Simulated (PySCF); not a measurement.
BF3H2N2Si

The calculation's input:

```
{"job": {"kind": "nmr", "xc": "PBE0", "basis": "pcSseg-2"}, "charge": 0, "multiplicity": 1}
F     -0.570202     2.307244    -0.712742
B     -0.256722     1.078455    -0.336137
N      0.140978     0.618167     0.974044
Si     0.239404    -0.951072     0.292082
F      1.668412    -1.683396     0.293642
F     -0.755842    -2.071554     0.868119
N     -0.234909    -0.125635    -1.133662
H      0.263757     1.101196     1.847910
H     -0.449754    -0.294932    -2.101845
```

Run with:

```sh
OMP_NUM_THREADS=1 python cluster_run.py task.json out
```

Geometry: PBE0-D3(BJ)/def2-SVP.

Theory: PBE0/pcSseg-2, SCF density, gas phase, non-relativistic in PySCF 2.14.0.

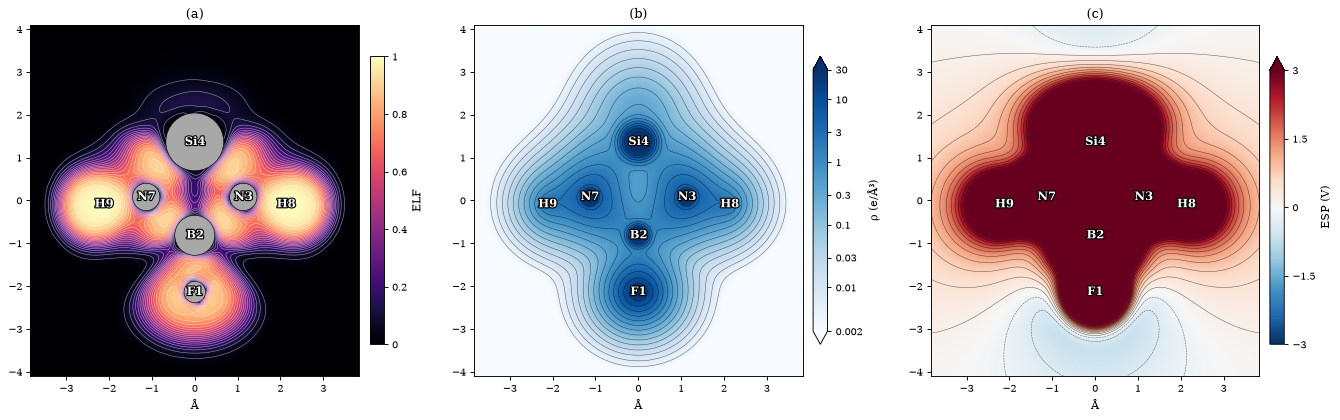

Figure 1. (a) ELF; (b) total electron density; (c) molecular electrostatic potential on the plane of atoms F1, B2 and N3. Grey discs cover the atomic cores in the ELF map.

Describe what can be read from this map.

Answer. The section cuts through F, B, N, Si and H sites. B–F (1.32 Å): the density is about 2.2 e/Å³ at the midpoint; the ELF peaks at about 0.85 between the atoms (a shared but strongly polarised pair). B–N (1.44 Å): the density is about 1.8 e/Å³ at the midpoint; the ELF peaks at about 0.90 between the atoms: a shared but strongly polarised pair. Si–N (1.71 Å): ρ is about 1.1 e/Å³ halfway; the ELF peaks at about 0.90 between the atoms: a shared but strongly polarised pair. Si–B (2.18 Å): the density is about 0.51 e/Å³ at the midpoint; the ELF is about 0.20 at the midpoint. N–H (1.01 Å): the density is about 2.9 e/Å³ at the midpoint; the ELF climbs to about 1 towards the hydrogen, as it does in any bond to H; an ordinary covalent bond to hydrogen. The ELF also peaks beside F1, away from the bonds: lone-pair regions. In this plane, outside the dense part of the molecule, the potential is most negative (−0.7 V) near F1.

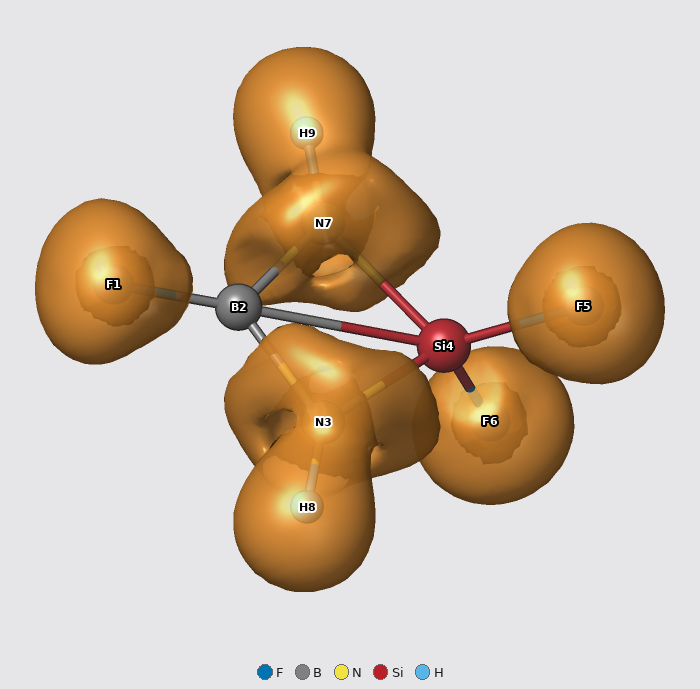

Figure 2. Isosurface of the ELF at 0.75 (orange), seen at a tilt. Core shells and regions of very low density are left out.

Describe the localisation domains.

Answer. At this value the surface marks out one region on F in which the atom's valence shell and bonds are merged, two regions wrapped around F (its lone pairs, merged into a ring or cap) and two joined regions spread over several atoms (H, N), in which their bonds and any lone pairs are merged.

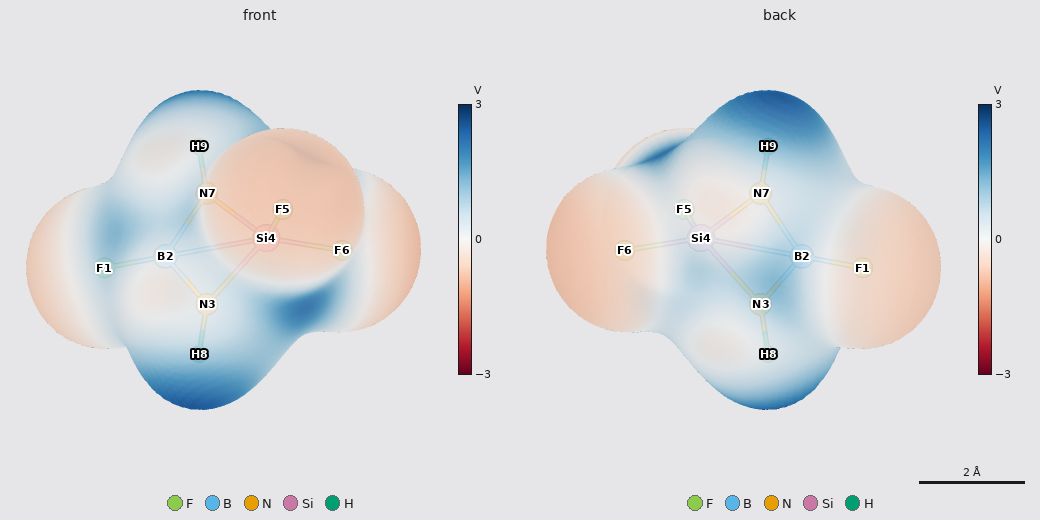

Figure 3. The molecular electrostatic potential painted on the density surface at 0.002 e/bohr³, seen from the front and from behind; the colour scale runs from red (negative) to blue (positive).

Where is the surface potential most negative and most positive?

Answer. The most negative region (about −0.8 V) lies over F5 and F6, the most positive (about +2.5 V) over H8 and H9.

What dipole moment does the calculation give?

Answer. Its dipole moment is 0.71 D.

The PBE0/pcSseg-2 NMR shielding run behind this (9 atoms in its input) needed 42 s on one thread of Arm Neoverse V1, with a peak memory of 1 GiB. The host was shared with other jobs, which can slow a run.
